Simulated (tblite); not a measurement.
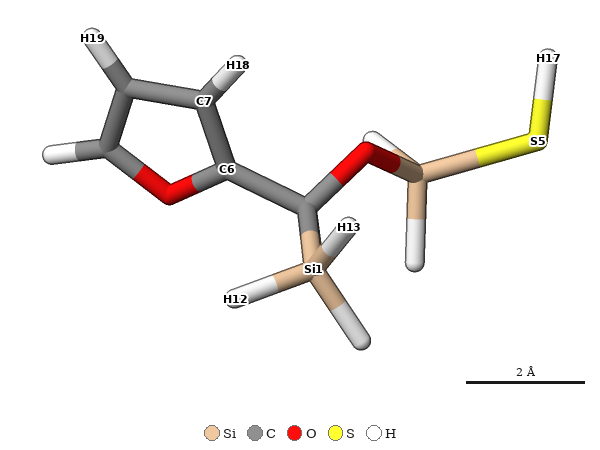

Fig. 1: The starting structure (stick view, seen at a tilt; atoms are numbered from 1 in the order of the input).

Run report: C5H10O2SSi2, geometry relaxation (part 1 of 4)

C5H10O2SSi2, computed with GFN2-xTB geometry optimisation, gas phase (tblite 0.8.0).

It belongs to a series of runs on one base structure; here: H on C replaced by 2-furyl.

Input
```
{"job": {"kind": "relax", "xc": "GFN2-xTB", "basis": "xTB"}, "charge": 0, "multiplicity": 1}
Si    -0.764700    -1.429200    -1.756200
C     -0.492100    -0.419600    -0.242600
O     -1.043200     0.860100    -0.322200
Si    -2.223800     0.922000     0.940000
S     -3.836000     2.238000     0.550900
C      0.960300    -0.324900     0.145900
C      1.876100     0.552200    -0.399700
C      3.080300     0.282000     0.265300
C      2.838500    -0.730100     1.153400
O      1.556000    -1.059800     1.058300
H     -2.014900    -2.208300    -1.604000
H      0.311700    -2.425200    -1.873800
H     -0.834200    -0.607300    -2.979600
H     -0.979000    -0.947400     0.609000
H     -2.773200    -0.454300     1.035700
H     -1.483400     1.235500     2.187100
H     -3.443000     3.595000     0.520200
H      1.706800     1.289600    -1.171900
H      3.992600     0.812900     0.054900
H      3.560200    -1.170600     1.826200
```

The first line tells a small driver script what to run in tblite; the rest is the geometry in Å.

Machine: 1 CPU thread, shared host.

Launch command:
```bash
OMP_NUM_THREADS=1 python <driver script> task.json out
```

What the program printed
```
step      E/eV     max force
  0    -834.58209    2.777
  1    -834.96526    1.571
  2    -835.07551    0.814
  3    -835.13890    0.926
  4    -835.25597    0.887
  5    -835.31647    0.608
  6    -835.36336    0.703
  7    -835.39141    0.576
  8    -835.41436    0.482
  9    -835.43335    0.449
 10    -835.45298    0.421
 11    -835.47575    0.404
 12    -835.50368    0.450
 13    -835.52382    0.275
 14    -835.53412    0.326
 15    -835.54235    0.367
 16    -835.55163    0.332
 17    -835.56158    0.231
 18    -835.57031    0.216
 19    -835.57618    0.171
 20    -835.58025    0.182
 21    -835.58439    0.153
 22    -835.58884    0.167
 23    -835.59310    0.167
 24    -835.59712    0.159
 25    -835.60163    0.228
 26    -835.60716    0.225
 27    -835.61307    0.182
 28    -835.61832    0.147
 29    -835.62244    0.178
 30    -835.62595    0.188
 31    -835.62961    0.139
 32    -835.63334    0.145
 33    -835.63672    0.143
 34    -835.63979    0.142
 35    -835.64281    0.136
 36    -835.64588    0.145
 37    -835.64878    0.153
 38    -835.65118    0.107
 39    -835.65319    0.112
 40    -835.65526    0.147
 41    -835.65768    0.168
 42    -835.65998    0.138
 43    -835.66163    0.082
 44    -835.66269    0.075
 45    -835.66354    0.073
 46    -835.66447    0.078
 47    -835.66534    0.071
 48    -835.66602    0.051
 49    -835.66653    0.048
 50    -835.66701    0.060
 51    -835.66762    0.067
 52    -835.66836    0.082
 53    -835.66924    0.078
 54    -835.67007    0.073
 55    -835.67074    0.064
 56    -835.67142    0.081
 57    -835.67239    0.087
 58    -835.67378    0.105
 59    -835.67560    0.147
 60    -835.67762    0.143
 61    -835.67966    0.105
 62    -835.68166    0.095
 63    -835.68345    0.141
 64    -835.68431    0.272
 65    -835.68697    0.139
 66    -835.68939    0.081
 67    -835.69330    0.136
 68    -835.69733    0.129
 69    -835.70035    0.146
 70    -835.70102    0.209
 71    -835.70286    0.140
 72    -835.70416    0.082
 73    -835.70607    0.074
 74    -835.71068    0.106
 75    -835.71269    0.098
 76    -835.71362    0.079
 77    -835.71469    0.067
 78    -835.71570    0.061
 79    -835.71695    0.091
 80    -835.71753    0.161
 81    -835.71897    0.066
 82    -835.71990    0.047
 83    -835.72063    0.041
 84    -835.72102    0.042
 85    -835.72135    0.053
 86    -835.72169    0.049
 87    -835.72214    0.054
 88    -835.72268    0.074
 89    -835.72320    0.061
 90    -835.72351    0.038
 91    -835.72368    0.033
 92    -835.72384    0.029
 93    -835.72402    0.039
 94    -835.72424    0.038
 95    -835.72443    0.033
 96    -835.72458    0.028
 97    -835.72470    0.031
 98    -835.72484    0.036
 99    -835.72499    0.061
100    -835.72522    0.042
101    -835.72554    0.038
102    -835.72590    0.036
103    -835.72619    0.038
104    -835.72654    0.037
105    -835.72683    0.034
106    -835.72721    0.041
107    -835.72774    0.067
108    -835.72819    0.099
109    -835.72888    0.113
110    -835.72958    0.045
111    -835.73000    0.035
112    -835.73039    0.032
113    -835.73092    0.039
114    -835.73172    0.046
115    -835.73252    0.094
116    -835.73356    0.118
117    -835.73277    0.250
118    -835.73495    0.057
119    -835.73542    0.041
120    -835.73625    0.050
121    -835.73664    0.049
122    -835.73697    0.041
123    -835.73747    0.043
124    -835.73782    0.042
125    -835.73834    0.049
126    -835.73890    0.069
127    -835.73953    0.071
128    -835.74008    0.062
129    -835.74051    0.051
130    -835.74078    0.037
131    -835.74104    0.036
132    -835.74135    0.046
133    -835.74183    0.071
134    -835.74252    0.082
135    -835.74326    0.068
136    -835.74387    0.050
137    -835.74419    0.048
138    -835.74447    0.036
139    -835.74470    0.035
140    -835.74523    0.033
141    -835.74560    0.042
142    -835.74621    0.048
143    -835.74669    0.046
144    -835.74714    0.036
145    -835.74755    0.046
146    -835.74807    0.052
147    -835.74863    0.050
148    -835.74909    0.049
149    -835.74942    0.040
150    -835.74966    0.031
151    -835.74988    0.036
152    -835.75008    0.030
153    -835.75025    0.023
154    -835.75037    0.017
155    -835.75045    0.018
156    -835.75051    0.021
157    -835.75057    0.021
158    -835.75064    0.021
159    -835.75075    0.027
160    -835.75091    0.034
161    -835.75111    0.036
162    -835.75130    0.038
163    -835.75147    0.037
164    -835.75169    0.039
165    -835.75200    0.055
166    -835.75237    0.050
167    -835.75267    0.027
168    -835.75287    0.026
169    -835.75309    0.034
170    -835.75340    0.048
171    -835.75378    0.047
172    -835.75406    0.054
173    -835.75433    0.036
174    -835.75451    0.036
175    -835.75483    0.030
176    -835.75506    0.025
177    -835.75538    0.031
178    -835.75559    0.029
179    -835.75576    0.026
180    -835.75589    0.025
181    -835.75600    0.032
182    -835.75613    0.025
183    -835.75624    0.020
184    -835.75629    0.021
185    -835.75633    0.010
```

Trajectory as extended XYZ (Å, eV, eV/Å), 41 of the 186 frames kept, from step=0 to step=185
```
20
Properties=species:S:1:pos:R:3:forces:R:3 step=0 energy=-834.58209
Si   -0.7647   -1.4292   -1.7562   -0.3680  -1.1000  -1.8500
C    -0.4921   -0.4196   -0.2426    1.3750  -0.3720   2.1800
O    -1.0432    0.8601   -0.3222   -2.2450   0.2040   1.6210
Si   -2.2238    0.9220    0.9400    1.6310   0.3090  -0.7920
S    -3.8360    2.2380    0.5509   -0.2100   1.2300  -0.1400
C     0.9603   -0.3249    0.1459   -0.1200   1.5600  -1.5560
C     1.8761    0.5522   -0.3997   -0.4420  -0.0880  -0.1120
C     3.0803    0.2820    0.2653    0.6240   0.3830  -0.1840
C     2.8385   -0.7301    1.1534    1.0000   1.0520  -0.6060
O     1.5560   -1.0598    1.0583   -0.7410  -1.7220   1.3940
H    -2.0149   -2.2083   -1.6040    0.1160   0.2300  -0.0100
H     0.3117   -2.4252   -1.8738   -0.0220   0.1290   0.0630
H    -0.8342   -0.6073   -2.9796    0.0320  -0.0640   0.3320
H    -0.9790   -0.9474    0.6090    0.6790  -0.2650  -0.4770
H    -2.7732   -0.4543    1.0357   -0.4070   0.7510  -0.0530
H    -1.4834    1.2355    2.1871   -0.3190   0.0260  -0.3810
H    -3.4430    3.5950    0.5202    0.0830  -1.5340   0.0910
H     1.7068    1.2896   -1.1719   -0.0160  -0.2780   0.2920
H     3.9926    0.8129    0.0549    0.0310  -0.2270   0.2290
H     3.5602   -1.1706    1.8262   -0.6790  -0.2230  -0.0400
20
Properties=species:S:1:pos:R:3:forces:R:3 step=5 energy=-835.31647
Si   -0.7755   -1.4753   -1.8212    0.1450   0.1950   0.2710
C    -0.4488   -0.4589   -0.2006   -0.1080  -0.3080   0.0340
O    -1.1570    0.7784   -0.2508    0.1390  -0.0290  -0.2170
Si   -2.2208    0.9866    0.9502    0.1070  -0.2460  -0.2020
S    -3.8617    2.2600    0.5388   -0.4250  -0.2910  -0.1210
C     0.9798   -0.2793    0.1354   -0.3910   0.0830  -0.3710
C     1.8908    0.5667   -0.4113    0.0660   0.3570  -0.2220
C     3.1134    0.3148    0.2410    0.0700  -0.2140   0.2490
C     2.8498   -0.6885    1.1245    0.2170   0.1660  -0.1260
O     1.5616   -1.0599    1.0658   -0.1560   0.0460   0.0300
H    -2.0321   -2.1908   -1.6074   -0.0600   0.0280  -0.0630
H     0.3314   -2.4286   -1.8761    0.0140  -0.0350  -0.0840
H    -0.8305   -0.5852   -2.9734    0.0210   0.0240   0.0280
H    -0.8781   -1.0488    0.6149    0.1390  -0.2110   0.0230
H    -2.8504   -0.3101    1.0363   -0.5400  -0.1820   0.2130
H    -1.5179    1.2654    2.1713    0.0980   0.3630   0.4090
H    -3.3714    3.4691    0.5343    0.4370   0.3310   0.0280
H     1.6923    1.2902   -1.1729    0.0110   0.0560  -0.0410
H     4.0479    0.8068    0.0785    0.0660   0.0040  -0.0030
H     3.4720   -1.2019    1.8196    0.1490  -0.1380   0.1650
20
Properties=species:S:1:pos:R:3:forces:R:3 step=9 energy=-835.43335
Si   -0.7648   -1.4748   -1.8146   -0.0180  -0.1020  -0.0840
C    -0.4477   -0.5021   -0.1921    0.0820   0.0970  -0.0560
O    -1.1794    0.7228   -0.2566   -0.1380  -0.0940   0.1830
Si   -2.2269    0.9740    0.9555   -0.2570  -0.1730   0.1660
S    -3.8985    2.2547    0.5156    0.4410   0.0830  -0.0170
C     0.9790   -0.2558    0.0993    0.2050  -0.0170   0.1120
C     1.9037    0.5987   -0.4262    0.0460  -0.1170   0.0660
C     3.1296    0.3232    0.2417   -0.1750  -0.0380   0.0120
C     2.8564   -0.6806    1.1202   -0.1220   0.0780  -0.0610
O     1.5549   -1.0275    1.0492    0.0540  -0.0710  -0.0190
H    -2.0415   -2.1732   -1.6222    0.0530   0.0530  -0.0620
H     0.3397   -2.4343   -1.8931   -0.0410  -0.0080  -0.0780
H    -0.8230   -0.5721   -2.9606    0.0510   0.0110   0.0830
H    -0.8157   -1.1289    0.6297   -0.0140   0.1080   0.0090
H    -2.9726   -0.2730    1.0781   -0.0860  -0.0400   0.2050
H    -1.5334    1.3372    2.2029   -0.1950   0.0980  -0.2840
H    -3.2864    3.4323    0.5434    0.0160  -0.0740  -0.0190
H     1.6938    1.3142   -1.1917    0.1570   0.1010  -0.0350
H     4.0767    0.8020    0.0884   -0.0760  -0.0110  -0.0210
H     3.4510   -1.2261    1.8299    0.0170   0.1160  -0.0970
20
Properties=species:S:1:pos:R:3:forces:R:3 step=14 energy=-835.53412
Si   -0.7490   -1.4898   -1.8208   -0.0080   0.0420  -0.0400
C    -0.4321   -0.5308   -0.1901   -0.1170  -0.0220   0.0490
O    -1.2515    0.6315   -0.2002   -0.0780  -0.0260   0.0010
Si   -2.3006    0.8919    1.0028   -0.0140   0.0320  -0.0340
S    -3.8271    2.2668    0.4669   -0.1590   0.2070  -0.1960
C     0.9917   -0.2372    0.0783   -0.1250   0.0040  -0.0030
C     1.9180    0.6182   -0.4448   -0.0530  -0.0280   0.0410
C     3.1261    0.3359    0.2410    0.0630   0.0150  -0.0430
C     2.8463   -0.6647    1.1144    0.0700  -0.0220  -0.0450
O     1.5552   -1.0186    1.0268   -0.0040   0.0430  -0.0100
H    -2.0456   -2.1432   -1.6614   -0.0340  -0.0490  -0.0120
H     0.3399   -2.4540   -1.9448    0.0090  -0.0650  -0.0340
H    -0.7935   -0.5462   -2.9250    0.0560   0.0900  -0.0650
H    -0.7476   -1.1732    0.6397   -0.0060  -0.0570   0.0180
H    -3.1449   -0.2742    1.2121    0.1230  -0.1090   0.1600
H    -1.6148    1.4529    2.1564   -0.0020  -0.0990   0.1000
H    -3.1579    3.4017    0.5483    0.1060   0.0240  -0.0120
H     1.7576    1.3582   -1.2059    0.0060  -0.1010   0.0880
H     4.0784    0.7953    0.0915    0.0720   0.1120  -0.0260
H     3.4462   -1.2098    1.8120    0.0940   0.0100   0.0600
20
Properties=species:S:1:pos:R:3:forces:R:3 step=18 energy=-835.57031
Si   -0.7463   -1.4875   -1.8363   -0.0180  -0.0030  -0.0080
C    -0.4500   -0.5459   -0.1826    0.1220  -0.0250   0.0320
O    -1.3020    0.5914   -0.1766   -0.0120  -0.0210  -0.0690
Si   -2.3518    0.8821    1.0171   -0.0400   0.0770  -0.0110
S    -3.8225    2.3116    0.4001    0.1370   0.0070  -0.0590
C     0.9775   -0.2313    0.0817    0.1620  -0.0350   0.0600
C     1.9147    0.6140   -0.4384    0.0470   0.0740  -0.0320
C     3.1360    0.3410    0.2312   -0.0530  -0.0280   0.0240
C     2.8587   -0.6634    1.1015   -0.0310  -0.0250   0.0540
O     1.5614   -1.0131    1.0233    0.0470  -0.0270   0.0750
H    -2.0517   -2.1449   -1.6804    0.1060   0.0430  -0.0620
H     0.3362   -2.4738   -1.9721   -0.1240   0.0970  -0.0020
H    -0.7664   -0.5143   -2.9273    0.0390  -0.0460   0.0690
H    -0.7317   -1.2002    0.6482   -0.0960  -0.0990   0.0110
H    -3.1603   -0.2980    1.3041    0.0680   0.0520   0.0640
H    -1.6509    1.4598    2.1568   -0.0510  -0.0650   0.0780
H    -3.0850    3.4032    0.5448    0.0060  -0.0530  -0.0290
H     1.7791    1.3535   -1.1942   -0.1410   0.0990  -0.1300
H     4.0864    0.8201    0.0844   -0.1560  -0.0340  -0.0270
H     3.4633   -1.1935    1.8117   -0.0120   0.0110  -0.0380
20
Properties=species:S:1:pos:R:3:forces:R:3 step=23 energy=-835.59310
Si   -0.7432   -1.4734   -1.8338    0.0030  -0.0220  -0.0400
C    -0.4431   -0.5643   -0.1674   -0.0850  -0.0100   0.0040
O    -1.3271    0.5526   -0.1695    0.0780   0.0480   0.0220
Si   -2.3703    0.8839    1.0203    0.1320  -0.0550   0.0120
S    -3.7874    2.3294    0.3374    0.1020   0.0140  -0.0450
C     0.9825   -0.2330    0.0945   -0.1150  -0.0240   0.0120
C     1.9061    0.6220   -0.4421   -0.0970  -0.0620   0.0530
C     3.1259    0.3448    0.2273   -0.0170   0.0650  -0.0320
C     2.8644   -0.6581    1.1042   -0.0160   0.0430  -0.0290
O     1.5707   -1.0130    1.0344   -0.0420   0.0420  -0.0140
H    -2.0394   -2.1373   -1.7102   -0.0490   0.0230  -0.0180
H     0.3114   -2.4691   -1.9920    0.0730  -0.0460  -0.0050
H    -0.7380   -0.4997   -2.9150    0.0190   0.0720  -0.0100
H    -0.7388   -1.2355    0.6468    0.0360  -0.0220   0.0260
H    -3.1538   -0.2900    1.3761   -0.0520   0.0080  -0.0100
H    -1.6907    1.4472    2.1780    0.0170   0.0270   0.0550
H    -3.0289    3.3986    0.5350   -0.0160  -0.0430  -0.0350
H     1.7528    1.3615   -1.2059   -0.0590  -0.1140   0.1070
H     4.0650    0.8304    0.0717    0.0690   0.0410  -0.0330
H     3.4769   -1.1865    1.8072    0.0200   0.0140  -0.0180
20
Properties=species:S:1:pos:R:3:forces:R:3 step=28 energy=-835.61832
Si   -0.7338   -1.4667   -1.8494    0.0180  -0.0090  -0.0150
C    -0.4552   -0.6057   -0.1509    0.0630  -0.0440  -0.0200
O    -1.3257    0.5144   -0.1451   -0.0220  -0.0410   0.1030
Si   -2.3519    0.8691    1.0444   -0.0980   0.0650   0.0890
S    -3.6869    2.3267    0.2351   -0.0630  -0.0710  -0.0320
C     0.9581   -0.2491    0.1201    0.0860  -0.0540  -0.0160
C     1.8608    0.6158   -0.4293    0.0180   0.0400  -0.0290
C     3.1007    0.3721    0.2155   -0.0250  -0.0620   0.0260
C     2.8623   -0.6306    1.1006    0.0200  -0.0330   0.0270
O     1.5725   -1.0064    1.0568    0.0430  -0.0800   0.0530
H    -2.0440   -2.1096   -1.7634   -0.0360   0.0280  -0.0250
H     0.3085   -2.4766   -2.0205    0.0400  -0.0070   0.0030
H    -0.6903   -0.4507   -2.8939    0.0160   0.0220   0.0240
H    -0.7353   -1.2951    0.6546   -0.0670   0.0240  -0.0100
H    -3.1767   -0.2580    1.4584   -0.0160  -0.0290  -0.1070
H    -1.7352    1.4496    2.2284    0.1270   0.0410  -0.0040
H    -2.9458    3.3830    0.5065    0.0720   0.0790  -0.0020
H     1.6762    1.3392   -1.1929   -0.0710   0.0630  -0.0670
H     4.0436    0.8538    0.0387   -0.1410   0.0160  -0.0210
H     3.4930   -1.1643    1.7831    0.0360   0.0520   0.0220
20
Properties=species:S:1:pos:R:3:forces:R:3 step=32 energy=-835.63334
Si   -0.7271   -1.4665   -1.8605   -0.0050   0.0460   0.0780
C    -0.4561   -0.6288   -0.1437   -0.0800   0.0050   0.0690
O    -1.3155    0.5022   -0.1120   -0.0180  -0.0340   0.0280
Si   -2.3451    0.8735    1.0723    0.0420  -0.0150  -0.0320
S    -3.6405    2.3200    0.1843    0.0200   0.1270   0.0660
C     0.9557   -0.2767    0.1330   -0.0690  -0.0230   0.0030
C     1.8324    0.6102   -0.4243   -0.0440  -0.0910  -0.0120
C     3.0769    0.3764    0.2124   -0.0120   0.0520  -0.0370
C     2.8644   -0.6244    1.1051    0.0290   0.0150  -0.0220
O     1.5802   -1.0205    1.0752    0.0250  -0.0040  -0.1080
H    -2.0529   -2.0881   -1.7948    0.0440   0.0350  -0.0390
H     0.3179   -2.4800   -2.0293   -0.0360   0.0420   0.0010
H    -0.6640   -0.4222   -2.8788    0.0200  -0.0270   0.0300
H    -0.7583   -1.3128    0.6562    0.0120  -0.0930  -0.0090
H    -3.1791   -0.2573    1.4588   -0.0190   0.0110  -0.0500
H    -1.7169    1.4531    2.2548    0.0370   0.0190  -0.0600
H    -2.9125    3.3889    0.4855   -0.0390  -0.0840  -0.0430
H     1.6155    1.3291   -1.1902    0.0180  -0.0580   0.0650
H     4.0022    0.8736    0.0143    0.0440   0.0640   0.0100
H     3.5175   -1.1391    1.7788    0.0330   0.0130   0.0610
```

The GFN2-xTB geometry optimisation behind this (20 atoms in its input) took 3.9 s of wall time on one thread of Arm Neoverse N1, with a peak memory of 0.18 GiB. The machine was shared, so the time is rough.
